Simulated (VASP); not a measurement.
# 1T-CaI2 monolayer and its bilayer, part 4 of 5

Aim: relax 1T-CaI2 monolayer, place its levels against the vacuum, then find how two sheets stack and bind.

VASP 6.6.1, plane waves and PAW; the level of theory is named at each step.

So far. Step 10 (A rigid stacking): Energy at zero smearing: -21.22919 eV.

## Step 11: A rigid stacking

Level of this step: PBE with D3(BJ); plane waves and PAW (Ca_pv, I) (VASP).

INCAR reads:

```
SYSTEM = CaI2
PREC = Normal
ENCUT = 350
EDIFF = 1E-05
NELM = 120
ISMEAR = 0
SIGMA = 0.03
LREAL = .FALSE.
ALGO = Fast
GGA = PE
IVDW = 12
NBANDS = 28
LORBIT = 11
LWAVE = .FALSE.
LCHARG = .FALSE.
KPAR = 4
IDIPOL = 3
LDIPOL = .TRUE.
DIPOL = 0.5 0.5 0.5
```

POSCAR reads:

```
CaI2
1.0
    4.4441583729      0.0000000000      0.0000000000
   -2.2220791864      3.8487540494      0.0000000000
    0.0000000000      0.0000000000     27.2495088456
Ca I
2 4
Direct
    0.0000000000      0.0000000000      0.3775252300
    0.0000000000      0.0000000000      0.6224747700
    0.3333333300      0.6666666700      0.3119322300
    0.6666666700      0.3333333300      0.4431182400
    0.6666666700      0.3333333300      0.5568817600
    0.3333333300      0.6666666700      0.6880677700
```

KPOINTS reads:

```
Automatic mesh
0
Gamma
9 9 1
0 0 0
```

Potentials, in the order of the species: Ca_pv and I (PBE family, release 64).

On the command line:

```
mpirun -np 4 vasp_std
```

Log:

```text
[... set-up lines as in an earlier step ...]
 entering main loop
       N       E                     dE             d eps       ncg     rms          rms(c)
DAV:   1     0.405416036051E+03    0.40542E+03   -0.12873E+04   800   0.108E+03
DAV:   2     0.607601931796E+02   -0.34466E+03   -0.33686E+03   760   0.327E+02
DAV:   3    -0.139851646427E+02   -0.74745E+02   -0.71618E+02   956   0.139E+02
DAV:   4    -0.190139307012E+02   -0.50288E+01   -0.50224E+01   920   0.402E+01
[...]
RMM:  12    -0.190697215415E+02   -0.28626E-03   -0.13565E-03  1027   0.160E-01    0.791E-02
RMM:  13    -0.190698093402E+02   -0.87799E-04   -0.28812E-04  1094   0.860E-02    0.856E-02
RMM:  14    -0.190697998328E+02    0.95074E-05   -0.71154E-05   978   0.434E-02
   1 F= -.20610377E+02 E0= -.20610377E+02  d E =-.739716E-18
```

It took 25 s on 4 MPI ranks of AMD EPYC 7R43, shared host; peak memory 0.9 GiB.

Parts of OUTCAR (step 11):

```text
 Edisp (eV)   -1.54058

  Total      -0.40216    -0.40216     6.36101    -0.00000    -0.00000     0.00000
  in kB      -1.38244    -1.38244    21.86595    -0.00000    -0.00000     0.00000
  external pressure =        6.37 kB  Pullay stress =        0.00 kB

 POSITION                                       TOTAL-FORCE (eV/Angst)
 -----------------------------------------------------------------------------------
      0.00000      0.00000     10.28738        -0.000000     -0.000000     -0.124512
      0.00000      0.00000     16.96213        -0.000000     -0.000000      0.124512
     -0.00000      2.56584      8.50000         0.000000     -0.000000      0.018678
      2.22208      1.28292     12.07475         0.000000      0.000000     -1.833704
      2.22208      1.28292     15.17475        -0.000000      0.000000      1.833704
     -0.00000      2.56584     18.74951         0.000000     -0.000000     -0.018678
 -----------------------------------------------------------------------------------
    total drift:                               -0.000000      0.000000      0.000000

  FREE ENERGIE OF THE ION-ELECTRON SYSTEM (eV)
  ---------------------------------------------------
  free  energy   TOTEN  =       -20.6103769678 eV

  energy  without entropy=      -20.6103769678  energy(sigma->0) =      -20.61037697

[... 2 parts as in an earlier step ...]

[... 1 further part left out ...]
[key lines of the parts left out:]
E-fermi :  -1.7036
```

Energy at zero smearing: -20.61038 eV.

## Step 12: A rigid stacking

INCAR is that of step 11.

POSCAR reads:

```
CaI2
1.0
    4.4441583729      0.0000000000      0.0000000000
   -2.2220791864      3.8487540494      0.0000000000
    0.0000000000      0.0000000000     27.2495088456
Ca I
2 4
Direct
    0.0000000000      0.0000000000      0.3775252300
    0.3333333300      0.6666666700      0.6224747700
    0.3333333300      0.6666666700      0.3119322300
    0.6666666700      0.3333333300      0.4431182400
    0.0000000000      1.0000000000      0.5568817600
    0.6666666700      0.3333333300      0.6880677700
```

KPOINTS is that of step 11.

On the command line:

```
mpirun -np 4 vasp_std
```

Log:

```text
[... set-up lines as in an earlier step ...]
 entering main loop
       N       E                     dE             d eps       ncg     rms          rms(c)
DAV:   1     0.402356853060E+03    0.40236E+03   -0.12911E+04   824   0.108E+03
DAV:   2     0.641088837509E+02   -0.33825E+03   -0.33113E+03   740   0.317E+02
DAV:   3    -0.141832416493E+02   -0.78292E+02   -0.74920E+02   972   0.139E+02
DAV:   4    -0.195662385272E+02   -0.53830E+01   -0.53766E+01   896   0.405E+01
[...]
RMM:  13    -0.196792370525E+02   -0.38951E-04   -0.35419E-04  1040   0.953E-02    0.220E-02
RMM:  14    -0.196794115406E+02   -0.17449E-03   -0.15218E-04  1024   0.543E-02    0.224E-02
RMM:  15    -0.196794147025E+02   -0.31619E-05   -0.65988E-05   925   0.390E-02
   1 F= -.21234085E+02 E0= -.21234085E+02  d E =-.381988E-15
```

Wall time 30 s (4 MPI ranks); peak memory 0.95 GiB.

OUTCAR, selected parts (step 12):

```text
 Edisp (eV)   -1.55467

  Total      -0.08355    -0.08355     0.34077    -0.00000     0.00000     0.00000
  in kB      -0.28721    -0.28721     1.17139    -0.00000     0.00000     0.00000
  external pressure =        0.20 kB  Pullay stress =        0.00 kB

 POSITION                                       TOTAL-FORCE (eV/Angst)
 -----------------------------------------------------------------------------------
      0.00000      0.00000     10.28738        -0.000000     -0.000000      0.009074
     -0.00000      2.56584     16.96213        -0.000000     -0.000000     -0.008992
     -0.00000      2.56584      8.50000        -0.000000      0.000000      0.012822
      2.22208      1.28292     12.07475         0.000000     -0.000000     -0.168011
      0.00000      0.00000     15.17475        -0.000000     -0.000000      0.168314
      2.22208      1.28292     18.74951         0.000000     -0.000000     -0.013207
 -----------------------------------------------------------------------------------
    total drift:                               -0.000009      0.000006      0.000911

  FREE ENERGIE OF THE ION-ELECTRON SYSTEM (eV)
  ---------------------------------------------------
  free  energy   TOTEN  =       -21.2340852540 eV

  energy  without entropy=      -21.2340852540  energy(sigma->0) =      -21.23408525

[... 2 parts as in an earlier step ...]

[... 1 further part left out ...]
[key lines of the parts left out:]
E-fermi :  -2.2408
```

Energy at zero smearing: -21.23409 eV.

## Step 13: Relaxing the bilayer

The lowest stacking relaxes at the monolayer's lattice.

Edit INCAR of step 12 so:

```diff
@@ -3,3 +3,3 @@
 ENCUT = 350
-EDIFF = 1E-05
+EDIFF = 1E-06
 NELM = 120
@@ -16,2 +16,8 @@
 KPAR = 4
+IBRION = 2
+NSW = 50
+ISIF = 2
+EDIFFG = -0.015
+POTIM = 0.4
+MAXMIX = 40
 IDIPOL = 3
```

POSCAR reads:

```
CaI2
1.0
    4.4441583729      0.0000000000      0.0000000000
   -2.2220791864      3.8487540494      0.0000000000
    0.0000000000      0.0000000000     27.2495088456
Ca I
2 4
Direct
    0.0000000000      0.0000000000      0.3775252300
    0.0000000000      0.0000000000      0.6224747700
    0.3333333300      0.6666666700      0.3119322300
    0.6666666700      0.3333333300      0.4431182400
    0.3333333300      0.6666666700      0.5568817600
    0.6666666700      0.3333333300      0.6880677700
```

KPOINTS is that of step 12.

On the command line:

```
mpirun -np 4 vasp_std
```

Log:

```text
[... set-up lines as in an earlier step ...]
 entering main loop
       N       E                     dE             d eps       ncg     rms          rms(c)
[... 5 cycles as in an earlier step ...]
RMM:   6    -0.196655238051E+02    0.90991E-01   -0.23199E-01   825   0.270E+00    0.327E+00
RMM:   7    -0.196814438561E+02   -0.15920E-01   -0.68865E-01   771   0.367E+00    0.624E-01
RMM:   8    -0.196864205886E+02   -0.49767E-02   -0.65327E-02  1019   0.169E+00    0.784E-01
RMM:   9    -0.196945928489E+02   -0.81723E-02   -0.24813E-02  1021   0.733E-01    0.117E+00
RMM:  10    -0.196890626696E+02    0.55302E-02   -0.17684E-01  1040   0.146E+00    0.628E-01
RMM:  11    -0.196871393637E+02    0.19233E-02   -0.47857E-03   947   0.394E-01    0.527E-01
RMM:  12    -0.196860479463E+02    0.10914E-02   -0.14830E-03  1064   0.211E-01    0.453E-01
RMM:  13    -0.196874225141E+02   -0.13746E-02   -0.80694E-04   970   0.120E-01    0.541E-01
RMM:  14    -0.196843343326E+02    0.30882E-02   -0.66827E-03  1032   0.305E-01    0.185E-01
RMM:  15    -0.196839016027E+02    0.43273E-03   -0.12646E-02  1043   0.334E-01    0.279E-01
RMM:  16    -0.196838701590E+02    0.31444E-04   -0.34569E-04   965   0.971E-02    0.270E-01
RMM:  17    -0.196837700355E+02    0.10012E-03   -0.11587E-04   897   0.550E-02    0.235E-01
RMM:  18    -0.196837368912E+02    0.33144E-04   -0.21650E-05   913   0.235E-02    0.215E-01
RMM:  19    -0.196837117869E+02    0.25104E-04   -0.11707E-04   954   0.466E-02    0.135E-01
RMM:  20    -0.196839533013E+02   -0.24151E-03   -0.19284E-03  1127   0.180E-01    0.167E-01
RMM:  21    -0.196839982101E+02   -0.44909E-04   -0.87573E-05  1018   0.515E-02    0.141E-01
RMM:  22    -0.196839982991E+02   -0.89042E-07   -0.67662E-05   993   0.398E-02    0.868E-02
RMM:  23    -0.196840015149E+02   -0.32158E-05   -0.52531E-05   939   0.245E-02    0.614E-02
RMM:  24    -0.196840012120E+02    0.30297E-06   -0.45682E-05   896   0.258E-02    0.193E-02
RMM:  25    -0.196840056091E+02   -0.43972E-05   -0.28863E-05   897   0.198E-02    0.970E-03
RMM:  26    -0.196840152001E+02   -0.95910E-05   -0.21571E-06   461   0.948E-03    0.102E-02
RMM:  27    -0.196840184932E+02   -0.32931E-05   -0.25671E-06   569   0.784E-03    0.121E-02
RMM:  28    -0.196840220306E+02   -0.35374E-05   -0.12067E-06   499   0.101E-02    0.679E-03
RMM:  29    -0.196840252137E+02   -0.31831E-05   -0.46364E-06   706   0.131E-02    0.223E-03
RMM:  30    -0.196840259049E+02   -0.69126E-06   -0.77427E-07   471   0.612E-03
   1 F= -.21239024E+02 E0= -.21239024E+02  d E =-.212390E+02
 curvature:   0.00 expect dE= 0.000E+00 dE for cont linesearch  0.000E+00
 trial: gam= 0.00000 g(F)=  0.179E-02 g(S)=  0.000E+00 ort = 0.000E+00 (trialstep = 0.100E+01)
 search vector abs. value=  0.179E-02
 bond charge predicted
       N       E                     dE             d eps       ncg     rms          rms(c)
DAV:   1    -0.196854784446E+02   -0.14532E-02   -0.56833E-02   860   0.905E-01    0.880E-02
RMM:   2    -0.196857535433E+02   -0.27510E-03   -0.30351E-03   924   0.319E-01    0.867E-02
RMM:   3    -0.196857303492E+02    0.23194E-04   -0.44174E-04   988   0.136E-01    0.335E-02
RMM:   4    -0.196857289091E+02    0.14401E-05   -0.13993E-04   991   0.741E-02    0.597E-02
RMM:   5    -0.196857341343E+02   -0.52252E-05   -0.90133E-05   955   0.495E-02    0.311E-02
RMM:   6    -0.196857302188E+02    0.39155E-05   -0.25114E-05   978   0.251E-02    0.183E-02
RMM:   7    -0.196857270185E+02    0.32003E-05   -0.13579E-05   803   0.167E-02    0.136E-02
RMM:   8    -0.196857272837E+02   -0.26515E-06   -0.22077E-05   793   0.184E-02    0.197E-02
RMM:   9    -0.196857286887E+02   -0.14050E-05   -0.34289E-06   605   0.113E-02    0.153E-02
RMM:  10    -0.196857298327E+02   -0.11440E-05   -0.89294E-07   432   0.762E-03    0.103E-02
RMM:  11    -0.196857303025E+02   -0.46981E-06   -0.21034E-06   539   0.976E-03
   2 F= -.21240645E+02 E0= -.21240645E+02  d E =-.162081E-02
[... from here on, the cycles between the ionic steps are left out ...]
   3 F= -.21242949E+02 E0= -.21242949E+02  d E =-.392466E-02
   4 F= -.21242769E+02 E0= -.21242769E+02  d E =-.374412E-02
   5 F= -.21243657E+02 E0= -.21243657E+02  d E =-.463290E-02
   6 F= -.21244699E+02 E0= -.21244699E+02  d E =-.104212E-02
   7 F= -.21245398E+02 E0= -.21245398E+02  d E =-.174040E-02
[...]
WARNING in EDDRMM: call to ZHEGV failed, returncode =   8  4     22
   8 F= -.21245590E+02 E0= -.21245590E+02  d E =-.193277E-02
   9 F= -.21245644E+02 E0= -.21245644E+02  d E =-.198664E-02
  10 F= -.21246714E+02 E0= -.21246714E+02  d E =-.107003E-02
[...]
WARNING in EDDRMM: call to ZHEGV failed, returncode =   6  3     20
  11 F= -.21249558E+02 E0= -.21249558E+02  d E =-.391357E-02
[...]
WARNING in EDDRMM: call to ZHEGV failed, returncode =   6  3     18
  12 F= -.21253399E+02 E0= -.21253399E+02  d E =-.775528E-02
  13 F= -.21254708E+02 E0= -.21254708E+02  d E =-.906351E-02
  14 F= -.21255061E+02 E0= -.21255061E+02  d E =-.941726E-02
  15 F= -.21254959E+02 E0= -.21254959E+02  d E =0.102265E-03
  16 F= -.21255341E+02 E0= -.21255341E+02  d E =-.279767E-03
  17 F= -.21255181E+02 E0= -.21255181E+02  d E =0.160111E-03
 trial-energy change:    0.000160  1 .order    0.000185   -0.000345    0.000714
 step:   3.7817(harm=  3.4449)  dis= 0.00309  next Energy=   -21.255404 (dE=-0.628E-04)
 bond charge predicted
       N       E                     dE             d eps       ncg     rms          rms(c)
DAV:   1    -0.197350307776E+02    0.16726E-02   -0.88884E-02   940   0.296E+00    0.156E-01
RMM:   2    -0.197360189397E+02   -0.98816E-03   -0.10977E-02   932   0.728E-01    0.951E-02
RMM:   3    -0.197366791621E+02   -0.66022E-03   -0.55938E-03  1062   0.353E-01    0.163E-02
RMM:   4    -0.197367497226E+02   -0.70561E-04   -0.71857E-04  1069   0.128E-01    0.606E-03
RMM:   5    -0.197367629946E+02   -0.13272E-04   -0.12740E-04   951   0.465E-02    0.951E-03
RMM:   6    -0.197367659384E+02   -0.29438E-05   -0.33253E-05   668   0.234E-02    0.534E-03
RMM:   7    -0.197367664270E+02   -0.48859E-06   -0.77034E-06   568   0.162E-02
  18 F= -.21255398E+02 E0= -.21255398E+02  d E =-.570710E-04
 curvature:  -3.06 expect dE=-0.293E-05 dE for cont linesearch -0.185E-06
 trial: gam= 0.03199 g(F)=  0.958E-06 g(S)=  0.000E+00 ort = 0.187E-05 (trialstep = 0.922E+01)
 search vector abs. value=  0.114E-05
 reached required accuracy - stopping structural energy minimisation
```

Run time: 4.5 min. Hardware: 4 MPI ranks; peak memory 1 GiB.

Parts of OUTCAR (step 13):

```text
   NELECT =      44.0000    total number of electrons

 Edisp (eV)   -1.51848

 E-fermi :  -2.2668

 k-point     1 :       0.0000    0.0000    0.0000
  band No.  band energies     occupation
    ...
     18      -2.5473      2.00000
     19      -2.5338      2.00000
     20      -2.5338      2.00000
     21      -2.4605      2.00000
     22      -2.4605      2.00000
     23       2.0487      0.00000
     24       2.0658      0.00000
     25       2.1349      0.00000
     26       2.1349      0.00000
     27       2.1616      0.00000
    ...

 Edisp (eV)   -1.51863

  Total      -0.11772    -0.11772    -0.03092    -0.00000     0.00000     0.00000
  in kB      -0.40466    -0.40466    -0.10627    -0.00000     0.00000     0.00000
  external pressure =       -0.31 kB  Pullay stress =        0.00 kB

 POSITION                                       TOTAL-FORCE (eV/Angst)
 -----------------------------------------------------------------------------------
      0.00000      0.00000     10.15677        -0.000000      0.000000     -0.002006
      0.00000      0.00000     17.09274        -0.000000      0.000000      0.002006
     -0.00000      2.56584      8.37165         0.000000      0.000000     -0.002892
      2.22208      1.28292     11.93682        -0.000000      0.000000     -0.000157
     -0.00000      2.56584     15.31269         0.000000      0.000000      0.000157
      2.22208      1.28292     18.87786        -0.000000     -0.000000      0.002892
 -----------------------------------------------------------------------------------
    total drift:                                0.000000      0.000000      0.000000

  FREE ENERGIE OF THE ION-ELECTRON SYSTEM (eV)
  ---------------------------------------------------
  free  energy   TOTEN  =       -21.2553980933 eV

  energy  without entropy=      -21.2553980933  energy(sigma->0) =      -21.25539809

 vacuum level on the upper side and lower side of the slab         4.023         4.023

[... 10 parts as in an earlier step ...]

[... 9 further parts left out ...]
```

Step by step:

```csv
step,energy less that of the first step (eV),largest force (eV/Å)
1,0.0000,0.1515
2,-0.0016,0.1220
3,-0.0039,0.0618
4,-0.0037,0.1393
5,-0.0046,0.0918
6,-0.0057,0.0624
7,-0.0064,0.0457
8,-0.0066,0.0896
9,-0.0066,0.0723
10,-0.0077,0.0664
11,-0.0105,0.0536
12,-0.0144,0.0257
13,-0.0157,0.0408
14,-0.0160,0.0328
15,-0.0159,0.0456
16,-0.0163,0.0167
17,-0.0162,0.0314
18,-0.0164,0.0029
```

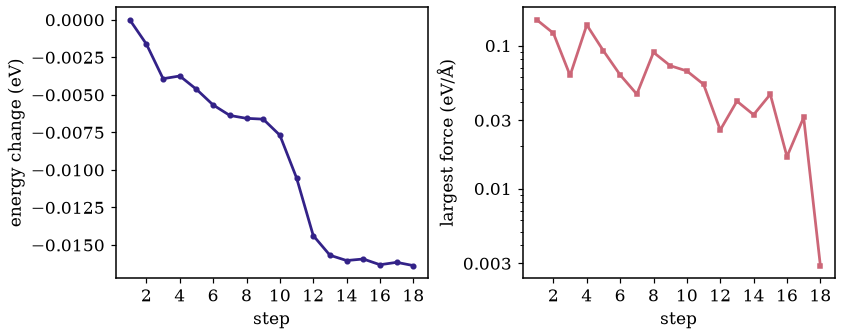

Energy and largest force along the relaxation.

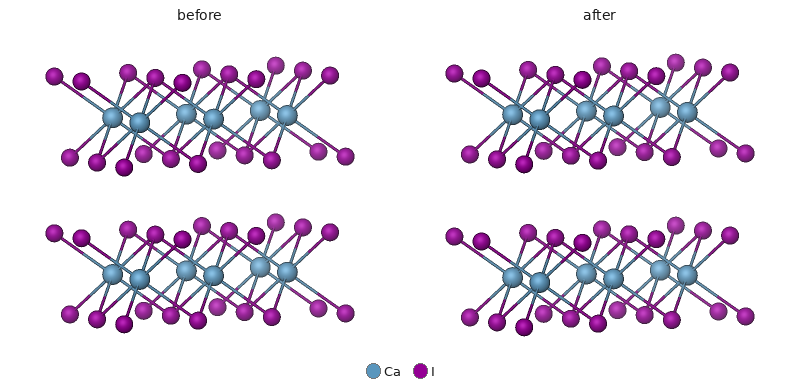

Before and after, at one scale.

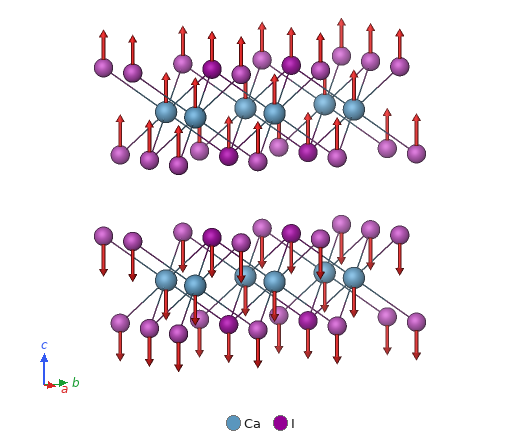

Displacements in the relaxation, exaggerated; the longest in the cell stands for 0.14 Å. 1×2×1 cells are drawn. Some periodic images of atoms are drawn too.

The atoms that moved most (Å):

```csv
atom,dx,dy,dz,length
I4,0.000,0.000,-0.138,0.138
I5,0.000,0.000,0.138,0.138
Ca2,0.000,0.000,0.131,0.131
Ca1,0.000,0.000,-0.131,0.131
I6,0.000,0.000,0.128,0.128
I3,0.000,0.000,-0.128,0.128
```

The relaxed structure:

```
Ca I
1.0
     4.44416    0.00000    0.00000
    -2.22208    3.84875    0.00000
     0.00000    0.00000   27.24951
Ca I
2 4
Direct
  0.00000 0.00000 0.37273
  0.00000 0.00000 0.62727
  0.33333 0.66667 0.30722
  0.66667 0.33333 0.43806
  0.33333 0.66667 0.56194
  0.66667 0.33333 0.69278
```

This step gave:

| Property | Result |
| --- | --- |
| electronic cycles | 219 |
| free energy (TOTEN) | -21.26 eV |
| Fermi energy | -2.267 eV |
| dipole moment | 0, 0, 0 e·Å |
| gap on the k-mesh | 3.736 eV |
| least direct gap on the k-mesh | 4.244 eV |

The run ended after 18 ionic steps, 0.016 eV below its first step, once the forces on the free atoms met EDIFFG = -0.015.

(Continued in part 5 of 5.)

[Lines on the potential files, build, host, timing and source positions are cut from VASP's logs without a mark.]

[Logs are printed without paths, hosts, clocks, repeated set-up lines and the standing remarks that a program may print on its own settings, such as how far it seeks lower states.]

[Hosts, paths, dates, database ids (printed as entryN), source tags and the programs' standing remarks are cut or masked in the printed files.]

[Runs that stopped without an error message from VASP are left out.]

[In band tables of VASP the shares of atoms and orbitals are scaled to a sum of 1 inside the atoms' spheres.]
